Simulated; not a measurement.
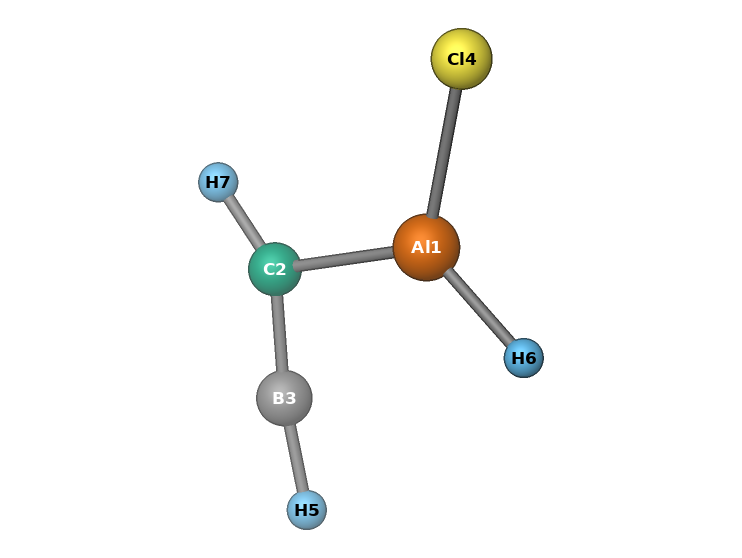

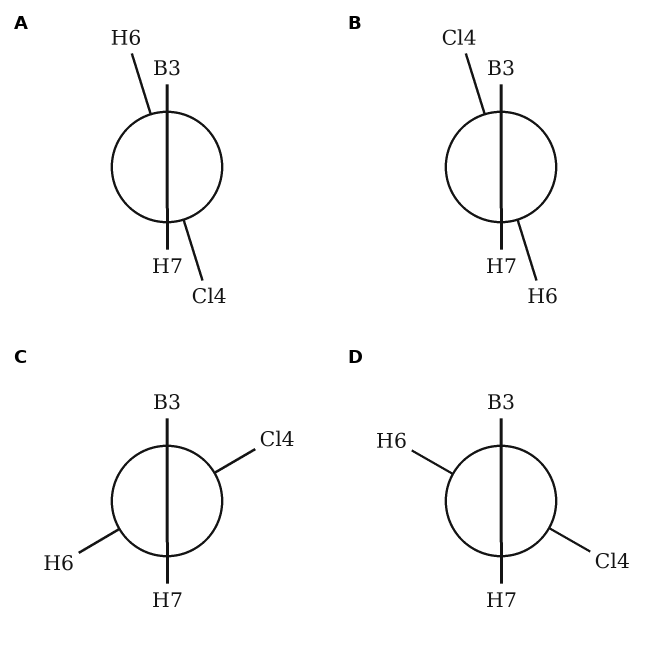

Distant atoms are faded towards the background colour. Bonds that would overlap in a projection are set slightly apart. Computed geometry: PBE-D4/def2-SVP optimisation. No frequency run is at hand to confirm it as a minimum.

### Which Newman projection shows the view along C2–Al1, with C2 in front?

A. The torsion angle B3–C2–Al1–Cl4 is 179°, antiperiplanar (anti).

Timing: the run behind this (7 atoms in its input) needed 28 s (wall time) on 2 threads of Arm Neoverse V2. The host was shared, so the time is rough. The program was a development build.
